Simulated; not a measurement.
# Ag(111) / 5.0 Å / 2 layers Cd(0001) / 5.0 Å / Ag(111) under bias, part 2 of 2

Wanted: I(V), the biased transmission and the potential profile of Ag(111) / 5.0 Å / 2 layers Cd(0001) / 5.0 Å / Ag(111).

unnamed code; plane-wave DFT, PBE, PAW files; density and current solved under bias between two reservoirs (Landauer), atoms on ideal sites; PAW set soft_1.

So far. Step 2 (With a voltage probe of 100 meV): The biased cycles converged, and the potential of a lead differs from one period to the next by at most 44 meV, within some hundredths of an eV as wanted.

## Step 3: Coherent transport alone

The probe is taken away, which leaves coherent transport: elastic scattering and the film's resonances stay, the loss of phase and energy in the film goes, and states bound in the film are filled by rule, by the side they lie on.

The input, input.yaml:

```yaml
crystal:
  lattice:
    - [2.8893797293, 0.0, 0.0]
    - [-1.4446898646, 2.5022762467, 0.0]
    - [0.0, 0.0, 74.1688834672]
  atoms:
    - { symbol: Ag, position: [0.0, 0.0, 0.0943792015] }
    - { symbol: Ag, position: [0.3333333333, 0.6666666667, 0.1261872666] }
    - { symbol: Ag, position: [0.6666666667, 0.3333333333, 0.1579953316] }
    - { symbol: Ag, position: [0.0, 0.0, 0.1898033967] }
    - { symbol: Ag, position: [0.3333333333, 0.6666666667, 0.2216114617] }
    - { symbol: Ag, position: [0.6666666667, 0.3333333333, 0.2534195268] }
    - { symbol: Ag, position: [0.0, 0.0, 0.2852275918] }
    - { symbol: Ag, position: [0.3333333333, 0.6666666667, 0.3170356569] }
    - { symbol: Ag, position: [0.6666666667, 0.3333333333, 0.3488437219] }
    - { symbol: Ag, position: [0.0, 0.0, 0.380651787] }
    - { symbol: Ag, position: [0.3333333333, 0.6666666667, 0.412459852] }
    - { symbol: Cd, position: [0.6666666667, 0.3333333333, 0.4798735674] }
    - { symbol: Cd, position: [0.3333333333, 0.6666666667, 0.5201264326] }
    - { symbol: Ag, position: [0.0, 0.0, 0.587540148] }
    - { symbol: Ag, position: [0.3333333333, 0.6666666667, 0.619348213] }
    - { symbol: Ag, position: [0.6666666667, 0.3333333333, 0.6511562781] }
    - { symbol: Ag, position: [0.0, 0.0, 0.6829643431] }
    - { symbol: Ag, position: [0.3333333333, 0.6666666667, 0.7147724082] }
    - { symbol: Ag, position: [0.6666666667, 0.3333333333, 0.7465804732] }
    - { symbol: Ag, position: [0.0, 0.0, 0.7783885383] }
    - { symbol: Ag, position: [0.3333333333, 0.6666666667, 0.8101966033] }
    - { symbol: Ag, position: [0.6666666667, 0.3333333333, 0.8420046684] }
    - { symbol: Ag, position: [0.0, 0.0, 0.8738127334] }
    - { symbol: Ag, position: [0.3333333333, 0.6666666667, 0.9056207985] }
kpoints:
  mp_grid: { grid: [8, 8, 1] }
hamiltonian:
  xc: pbe
  pseudopotentials: { kind: paw, paw: { folder: soft_1 } }
scf:
  occupations: { method: fermi_dirac, width: 0.1 }
  max_iter: 80
output:
  current_voltage:
    leads: [[4, 5], [17, 18]]
    bias: [0.5]
    kmesh: [14, 14]
    de: 0.036
    electrode_ends: [10, 13]
  write_potential: true
  write_density: true
  volumetric_format: npy
```

Run with:

```
dft run input.yaml --threads 4 --pin off --max-ram 15360MiB --backend cpu --events-out ev --progress --plain --runs-dir out
```

Numbers of over 12 decimals in the logs are rounded to 6 here.

The log of the run:

```text
[...]
Crystal: 24 atoms, lattice volume = 536.243 Å³
Basis set: ecut = 420 eV, 10447 PW (Γ)
Bands: 275, of which v1, the nominal top of the filled ones, is band 229 counted from 1 (228 counted from 0)
Symmetry: 6 space group operations
[...]
k-points: 10 of 64 (time reversal used)
[...]
SCF iter   1: F=—  HF=-183506.021529 eV  |F-HF|=—  |Δ(HF+E_count)|=         —  Δρ=5.70e-2  dr2=4.64e1  ethr=3.10e-3  ⟨swp⟩=5.4  Hψ=8986  notcnv=0  defer=130
[...]
SCF iter  10: F=-183500.612059 eV  HF=-183500.612059 eV  |F-HF|=2.46e-8  |Δ(HF+E_count)|=   1.85e-7  Δρ=2.91e-6  dr2=3.83e-8  ethr=2.18e-11  ⟨swp⟩=14.3  Hψ=12839  notcnv=0
SCF 1 converged in 10 iterations: F = -183500.612059 eV  dr2 = 3.83e-8
[...]
bias +0 V, iteration  1: dr2 5.90e-2 eV, mean Fermi level 12.2845 eV
bias +0 V, iteration  2: dr2 2.53e-3 eV, mean Fermi level 12.2799 eV
bias +0 V, iteration  3: dr2 5.91e-4 eV, mean Fermi level 12.2834 eV
bias +0 V, iteration  4: dr2 1.43e-5 eV, mean Fermi level 12.2831 eV
bias +0 V, iteration  5: dr2 1.09e-6 eV, mean Fermi level 12.2834 eV
bias +0 V, iteration  6: dr2 1.03e-7 eV, mean Fermi level 12.2836 eV
bias +0 V, iteration  7: dr2 1.03e-8 eV, mean Fermi level 12.2837 eV
bias +0.5 V, iteration  1: dr2 1.01e2 eV, mean Fermi level 12.3083 eV
bias +0.5 V, iteration  2: dr2 1.42e1 eV, mean Fermi level 12.2839 eV
bias +0.5 V, iteration  3: dr2 4.15e-1 eV, mean Fermi level 12.2842 eV
bias +0.5 V, iteration  4: dr2 1.95e-3 eV, mean Fermi level 12.2833 eV
bias +0.5 V, iteration  5: dr2 1.36e-4 eV, mean Fermi level 12.2828 eV
bias +0.5 V, iteration  6: dr2 4.55e-5 eV, mean Fermi level 12.2828 eV
bias +0.5 V, iteration  7: dr2 5.08e-6 eV, mean Fermi level 12.2827 eV
bias +0.5 V, iteration  8: dr2 2.94e-7 eV, mean Fermi level 12.2827 eV
bias +0.5 V, iteration  9: dr2 2.98e-8 eV, mean Fermi level 12.2827 eV
transmission: 100 of 936 steps passed
transmission: 194 of 936 steps passed
[...]
transmission: 936 of 936 steps passed
[...]
SCF converged after 10 iterations
Free energy (F): -183500.612059 eV
[...]
Internal energy: -183500.340731 eV  (E = F + TS)
E sigma→0 (E₀):  -183500.476395 eV
Entropy (-TS):   -0.271327 eV (-11.305 meV/atom)
Fermi energy:    12.276525 eV
[...]
--- Band table (eV; the first three rows and the last of 10) ---
  k-point 0: bands = [... 225 lower, 9.2330, 9.2807, 9.2807, 9.2807, 9.2807, 9.3511, 9.3511, 9.3511, ... 42 higher]
  k-point 1: bands = [... 225 lower, 9.2042, 9.2983, 9.2983, 9.3708, 9.3708, 9.6523, 9.6576, 10.2681, ... 42 higher]
  k-point 2: bands = [... 225 lower, 9.3868, 9.4113, 9.4113, 10.0004, 10.0032, 10.7260, 10.7308, 11.5405, ... 42 higher]
  k-point 9: bands = [... 225 lower, 14.6214, 14.6220, 14.7456, 14.7556, 14.7892, 14.9452, 14.9496, 15.1815, ... 42 higher]
--- Current–voltage curve ---
[...]
electrodes : end at 30.59 and 43.58 Å
  density    : 293 bands, filled at a thermal energy of 1.000e-1 eV; current at 300 K
[...]
At 0 V the conductance is 1.8454e-6 S, 2.5524e13 S/m².
  At 0.5 V, more electrons lie in bound states, which couple to no lead and are filled by their side, than have moved since 0 V: before a thin film that holds them the field can be low. See output.current_voltage.electrode_ends.
```

Elapsed: 6.1 min, on 4 threads of Arm Neoverse V1, shared host; peak memory 3.7 GiB; 23 min of CPU time.

Numbers from this step:

```
conductance at 0 V                        : 2.55e13 S/m²
conductance at 0 V per cell               : 0.02382 G₀
current at 0.5 V                          : 1.08e-6 A
voltage drop at 0.5 V                     : 0.4830 V
I/V at the lowest positive bias, per cell : 0.02800 G₀
```

Cell area 7.230 Å². The current through one cell, I by bias:

```csv
bias (V),"current through one cell, I (μA)"
0.000,0
0.500,1.08
```

Curves for up to five of the biases; the window between the two Fermi levels is ±V/2. Transmission per spin, zone mean against energy, zero at the mean Fermi level; read off at these points:

```csv
energy (eV),0 V,0.5 V
-0.540,-,0.0352
-0.468,-,0.0644
-0.396,-,0.0559
-0.360,-,0.0434
-0.288,0.0299,0.0303
-0.216,0.0331,0.0317
-0.144,0.0439,0.0419
-0.108,0.0407,0.0403
-0.036,0.0270,0.0268
0.000,0.0226,0.0223
0.036,0.0197,0.0197
0.108,0.0182,0.0183
0.144,0.0193,0.0192
0.216,0.0265,0.0256
0.288,0.0451,0.0430
0.360,-,0.0585
0.396,-,0.0630
0.468,-,0.0812
0.540,-,0.0591
```

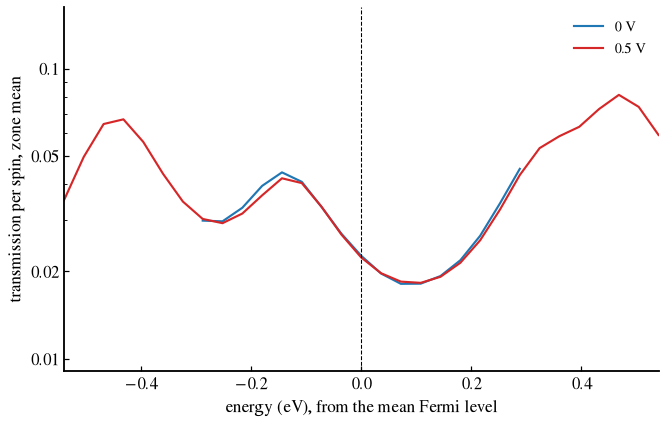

Transmission per spin, zone mean, plotted against energy.

Open channels of the leads at 0 V, zone mean against energy, zero at the Fermi level:

```csv
energy (eV),channels left,channels right
-0.288,0.842,0.842
-0.252,0.842,0.842
-0.216,0.842,0.842
-0.180,0.842,0.842
-0.144,0.842,0.842
-0.108,0.842,0.842
-0.072,0.842,0.842
-0.036,0.842,0.842
0.000,0.842,0.842
0.036,0.842,0.842
0.072,0.811,0.811
0.108,0.811,0.811
0.144,0.811,0.811
0.180,0.811,0.811
0.216,0.811,0.811
0.252,0.811,0.811
0.288,0.811,0.811
```

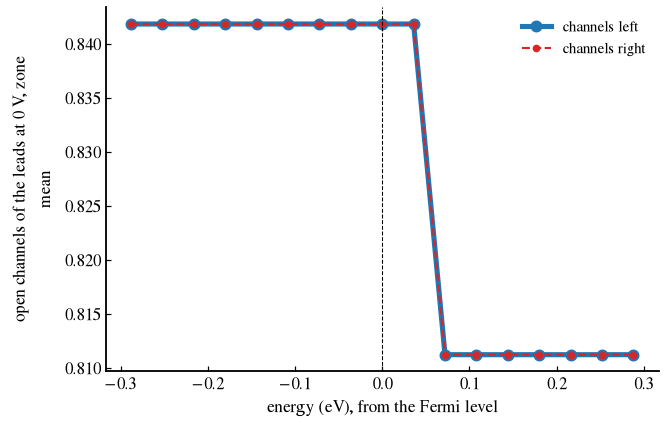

Open channels of the leads at 0 V, zone mean against energy.

The Hartree potential energy less that at 0 V, planar mean, 0.5 V by z:

```csv
z (Å),"Hartree potential energy less that at 0 V, planar mean, 0.5 V (eV)"
0,-0.00345
5,0.223
10,0.249
15,0.245
20,0.240
25,0.238
30,0.240
35,0.00860
40,-0.0278
45,-0.242
50,-0.240
55,-0.243
60,-0.248
65,-0.250
70,-0.194
```

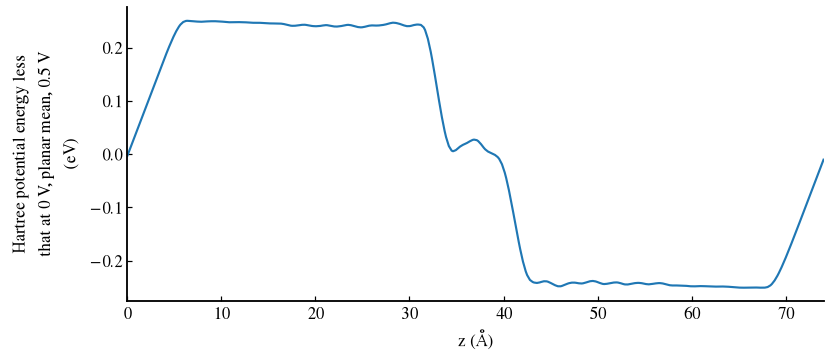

Hartree potential energy less that at 0 V, planar mean, 0.5 V, plotted against z.

The conductance at 0 V is 2.6e13 S/m², 18 % under the 3.1e13 S/m² of the last finished run.

## Step 4: Summary of results

| Quantity | Value |
| --- | --- |
| conductance at 0 V, with the probe | 3.1e13 S/m² |
| current density at 0.5 V, with the probe | 1.71e13 A/m² |
| voltage drop at 0.5 V, with the probe | 0.482 V |

In words: With the voltage probe the junction passes 1.7e13 A/m² at 0.5 V and has a conductance of 3.1e13 S/m² at 0 V. With 0.029 G0 per surface cell the junction is in the tunnelling regime. 96.5 % of the bias falls between the cuts in the two leads at 0.5 V, the rest at the reservoirs. On every other k-point the current with the probe differs by up to 22 % (at 0.5 V), so the mesh isn't converged. On every other k-point the current without the probe differs by up to 28 % (at 0.5 V), so the mesh isn't converged. With the voltage probe the current at 0.5 V is 1.14 times that of coherent transport alone, a difference no larger than the currents' own change on the half mesh. Cd(0001) is compressed by 3.0 % in plane to fit Ag(111), at its own atomic volume.

[Logs are printed without paths, hosts, clocks, repeated set-up lines and the standing remarks that a program may print on its own settings, such as how far it seeks lower states.]

[Hosts, paths, dates, database ids (printed as entryN), source tags and the programs' standing remarks are cut or masked in the printed files.]
